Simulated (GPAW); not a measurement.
# A GW run on GeH (chair-type functionalised monolayer) in GPAW, with inputs changed

A base run on GeH (chair-type functionalised monolayer), then changed inputs.

Calculated with GPAW 26.7.0; PBE and many-body steps on it, plane waves.

## 1. The structure

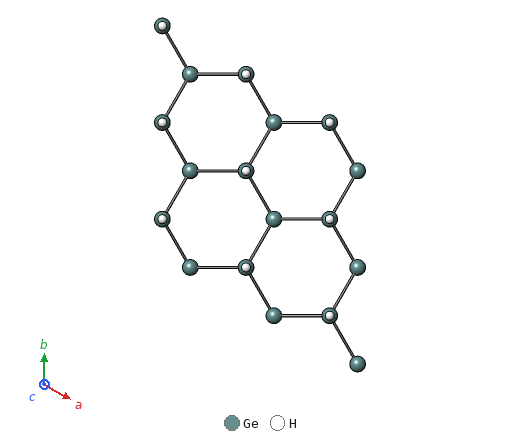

The cell as given, from above (germanium teal, hydrogen white). 3×3×1 cells are drawn.

The cell holds 4 atoms: 2 Ge and 2 H. Cell: a = 4.076 Å, b = 4.076 Å, c = 14.800 Å, α = 90.0°, β = 90.0°, γ = 120.0°. Vacuum lies along c.

Structure file:

```xyz
4
Lattice="4.0763 0.0000 0.0000 -2.0382 3.5302 0.0000 0.0000 0.0000 14.8000" Properties=species:S:1:pos:R:3
Ge    0.0000    2.3535    7.7667
Ge    2.0382    1.1767    7.0333
H     0.0000    2.3535    9.3302
H     2.0382    1.1767    5.4698
```

The structure was relaxed with PBE. The runs that relaxed it are not among those shown.

## 2. Base

This step: GPAW 26.7.0; G0W0 on PBE, plane waves, PAW.

Now the one-shot GW correction: screening in the RPA, then the self-energy of the levels asked for.

Contents of run.py:

```python
import json
import numpy as np
from gpaw.mpi import world
from gpaw.response.g0w0 import G0W0

gw = G0W0('full.gpw',
    filename='gw',
    kpts=[0],
    bands=(3, 7),
    ecut=24,
    nbands=56,
    truncation='2D',
    integrate_gamma='sphere',
    q0_correction=True,
    frequencies={'type': 'nonlinear', 'domega0': 0.15, 'omega2': 15.0},
    eta=0.1,
    nblocksmax=True)
gw.calculate()
res = {mode: {k: v for k, v in r.items() if k != 'sigma_eskwn'}
       for mode, r in gw.all_results.items()}

if world.rank == 0:
    with open('result.json', 'w') as f:
        json.dump(res, f, default=lambda x: x.tolist())
```

Run with:

```bash
mpirun -n 4 gpaw python run.py
```

Numbers of over 12 decimals in the logs are rounded to 6 here.

Output:

```text
Using integrator: PointIntegrator
NonLinearFrequencyDescriptor(from 0.000 to 35.789 eV, 121 points)
Nonperiodic BCs:  [False False  True]
Using integrator: PointIntegrator
NonLinearFrequencyDescriptor(from 0.000 to 35.789 eV, 121 points)
Nonperiodic BCs:  [False False  True]
Applying analytical 2D correction to W:
    Evaluating Gamma point contribution to W on a 15x15x1 grid
  ___  _ _ _
 |   || | | |
 | | || | | |
 |__ ||_____|
 |___|

BZ k-points: Symmetries present (total): 12

  [... matrices ...]
81 k-points: 9 x 9 x 1 Monkhorst-Pack grid
12 k-points in the irreducible part of the Brillouin zone
       k-points in crystal coordinates                weights
   0:     0.00000000    0.00000000    0.00000000          1/81
   1:     0.11111111    0.00000000    0.00000000          6/81
   2:     0.22222222   -0.11111111    0.00000000          6/81
   3:     0.22222222    0.00000000    0.00000000          6/81
   4:     0.33333333   -0.11111111    0.00000000         12/81
   5:     0.33333333    0.00000000    0.00000000          6/81
   6:     0.33333333    0.33333333    0.00000000          2/81
   7:     0.44444444   -0.22222222    0.00000000          6/81
   8:     0.44444444   -0.11111111    0.00000000         12/81
   9:     0.44444444    0.00000000    0.00000000          6/81
          ...
  11:     0.44444444    0.44444444    0.00000000          6/81

Distributing spins, k-points and bands (1 x 1 x 4) over 1 process
Number of blocks: 4

Quasi particle states:
k-points (IBZ indices): [0]
Band range: (3, 7)
  [... matrices ...]
Computational parameters:
Plane wave cut-off: 24 eV
Number of bands: 56
Coulomb cutoff: 2D
Broadening: 0.1 eV

fxc modes: GW
Kernel: RPA
Using full-frequency real axis integration
Summing all q:

Calculating screened Coulomb potential
2D Coulomb truncation
NonLinearFrequencyDescriptor(from 0.000 to 35.789 eV, 121 points)
Removing empty qpoint cache files...

Calculating chi0 body with:
    Ground state adapter containing:
    Number of spins: 1
    Number of kpoints: 81
    Number of irreducible kpoints: 12
    Number of completely occupied states: 5
    Number of partially occupied states: 5
    Occupied states memory: 3.69140625 M / cpu

    Linear response parametrization:
    q_c: [0.0, 0.0, 0.0]
    Number of frequency points: 121
    Planewave cutoff: 24.0
    Number of bands: 56
    Number of planewaves: 65
    Broadening (eta): 0.1
    comm.size: 4
    kncomm.size: 1
    blockcomm.size: 4

    Memory estimate of potentially large arrays:
        chi0_wGG: 1.950169 M / cpu
Integrating chi0 body.

Symmetries of q_c:
    Direct symmetries (Uq -> q): 12
    Indirect symmetries (TUq -> q): 0
In total 12 allowed symmetries.

  [... matrices ...]
12 groups of equivalent kpoints. 85.185185% reduction.

Integral kind: spectral function
Integrating chi0 head and wings.

Symmetries of q_c:
    Direct symmetries (Uq -> q): 12
    Indirect symmetries (TUq -> q): 0
In total 12 allowed symmetries.

  [... matrices ...]
12 groups of equivalent kpoints. 85.185185% reduction.

Integral kind: spectral function wings

Calculating chi0 body with:
    Ground state adapter containing:
    Number of spins: 1
    Number of kpoints: 81
    Number of irreducible kpoints: 12
    Number of completely occupied states: 5
    Number of partially occupied states: 5
    Occupied states memory: 3.69140625 M / cpu

[... the further q-points ...]

Results:
f:      Occupation numbers
eps:     KS-eigenvalues [eV]
vxc:     KS vxc [eV]
exx:     Exact exchange [eV]
sigma:   Self-energies [eV]
dsigma:  Self-energy derivatives
Z:       Renormalization factors
qp:      QP-energies [eV]

k-point 0 (0): (0.000, 0.000, 0.000)                GW
band       f     eps     vxc     exx   sigma  dsigma       Z      qp
                                                                   GW
   3   1.000  -2.632 -13.590 -14.781   1.214  -0.348   0.742  -2.615
   4   1.000  -2.632 -13.590 -14.781   1.214  -0.348   0.742  -2.615
   5   0.000  -1.615 -13.826 -10.580  -1.712  -0.343   0.745  -0.472
   6   0.000   1.237  -6.580  -3.425  -2.125  -0.315   0.760   2.021
```

Run time: 90 s. Hardware: 4 MPI ranks of Arm Neoverse V1, shared host; peak memory 2.1 GiB; 6 min of CPU time.

Numbers from this step:

| Quantity | Value |
| --- | --- |
| G0W0 gap on the points computed | 2.143 eV |
| least direct G0W0 gap on the computed points | 2.143 eV |
| Z at the valence top | 0.7417 |
| Z at the conduction bottom | 0.7446 |
| starting gap on the mesh | 1.017 eV |
| k of the valence top | 0, 0, 0 |
| k of the conduction bottom | 0, 0, 0 |

The gap on the mesh goes from 1.02 eV to 2.14 eV, a correction of +1.13 eV.

## 3. Bands and relbands together

run.py, as its differences from that of step 2:

```diff
@@ -9,4 +9,4 @@
     bands=(3, 7),
-    ecut=24,
-    nbands=56,
+    ecut=32,
+    nbands=87,
     truncation='2D',
@@ -16,3 +16,4 @@
     eta=0.1,
-    nblocksmax=True)
+    nblocksmax=True,
+    relbands=(-1, 1))
 gw.calculate()
```

Run with:

```bash
mpirun -n 4 gpaw python run.py
```

Output:

```text
Using integrator: PointIntegrator
NonLinearFrequencyDescriptor(from 0.000 to 43.686 eV, 133 points)
Nonperiodic BCs:  [False False  True]
Using integrator: PointIntegrator
NonLinearFrequencyDescriptor(from 0.000 to 43.686 eV, 133 points)
Nonperiodic BCs:  [False False  True]

--- the script ended with ---
ValueError: Use bands or relbands!
```

Elapsed: 13 s, on 4 MPI ranks; peak memory 0.71 GiB.

The run stopped with an error after 13 s.

The program's words: ValueError: Use bands or relbands!

The fault put into this input: bands and relbands together.

## 4. Side by side

Times are wall times on 4 MPI ranks of Arm Neoverse V1, shared host, good to a factor of about two.

```csv
run,mesh,bands,screening cutoff (eV),DFT gap (eV),gap on the mesh (eV),direct (eV),time
base,9×9×1,56,24,1.017,2.143,2.143,90 s
```

## 5. Results

```
base         : 2.143 eV
known limits : not at the basis limit; no spin-orbit coupling
```

What this shows: Bands and cutoff are finite, so the gap is not at the basis limit. The miss can reach some tenths of an eV and take either sign; the mesh is an error of its own. These stock PAW sets were not made for GW; the filled d or f shell of Ge lies in the frozen core, which bears on start and correction. In the G0W0 run levels were corrected at 1 k point alone, so a gap called «on the mesh» is the least over those, and an edge elsewhere would be missed. Mesh or cutoff lie under what a gap needs, so these runs test behaviour and cost; their gaps are not to be quoted. The many-body steps are scalar-relativistic: spin-orbit coupling is not in them.

[Paths, hosts, dates, memory and timing lines, banners, echoed tables and standing remarks are left out of the program output.]

[Logs are printed without paths, hosts, clocks, repeated set-up lines and the standing remarks that a program may print on its own settings, such as how far it seeks lower states.]

[Runs of the session that timed out or met a known fault of the program may be left out.]

[Hosts, paths, dates, database ids (printed as entryN), source tags and the programs' standing remarks are cut or masked in the printed files.]
